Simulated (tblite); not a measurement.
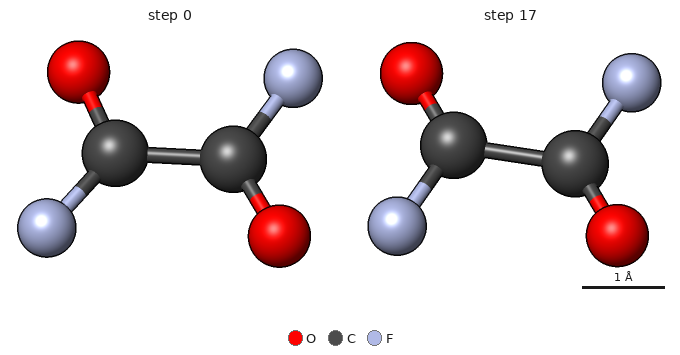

The structure of C2O2F2 before (left) and after (right) a relaxation, at one scale.

Style: ball-and-stick. Shown at a tilt.

These are results of tblite 0.8.0, GFN2-xTB geometry optimisation, gas phase, not measurements. 

Question: What changed between the two?

Answer: Over 17 geometry steps the energy falls by 19.6 kcal/mol. The largest move after the best rigid fit is that of an F atom, 0.13 Å. Largest moves by element: F 0.13 Å, C 0.12 Å, O 0.09 Å. Among the contacts that change: C–O 1.279 → 1.175 Å, C–O 1.255 → 1.175 Å, C–C 1.464 → 1.533 Å, C–F 1.367 → 1.341 Å. Bond angles that change, for instance: C–C–F 123.9° → 109.6°, C–C–O 116.1° → 128.2°, F–C–C 117.5° → 109.6°.
